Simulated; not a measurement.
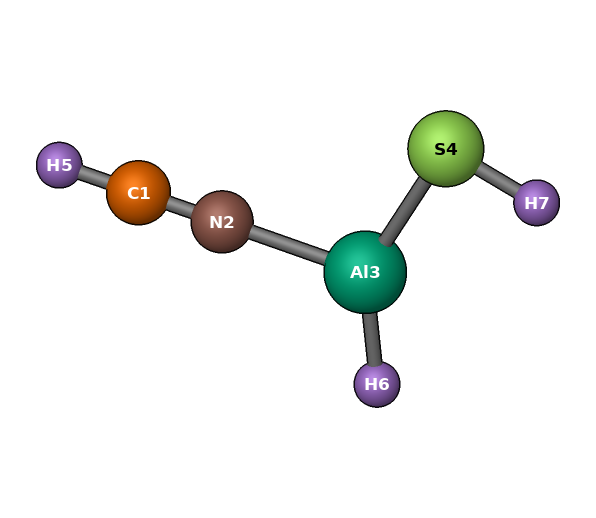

The questions are on Mulliken charges. The species has charge +1 and is a spin singlet. The geometry was computed by an optimisation with PBE0-D4/def2-TZVP. No frequency run is at hand to confirm it as a minimum. Level of theory: RKS PBE0-D4/def2-TZVP.

List the Mulliken charges.

| atom | value (e) |
| --- | --- |
| C1 | 0.11 |
| N2 | 0.04 |
| Al3 | 0.45 |
| S4 | −0.15 |
| H5 | 0.30 |
| H6 | 0.03 |
| H7 | 0.22 |

Mulliken values depend strongly on the basis set and can even reverse the polarity of a bond.

Run time: a run of the PBE0-D4/def2-TZVP calculation behind this (7 atoms in its input) needed 20 s of wall time on 2 threads of Arm Neoverse V2. The host was shared, and the program was a development build.
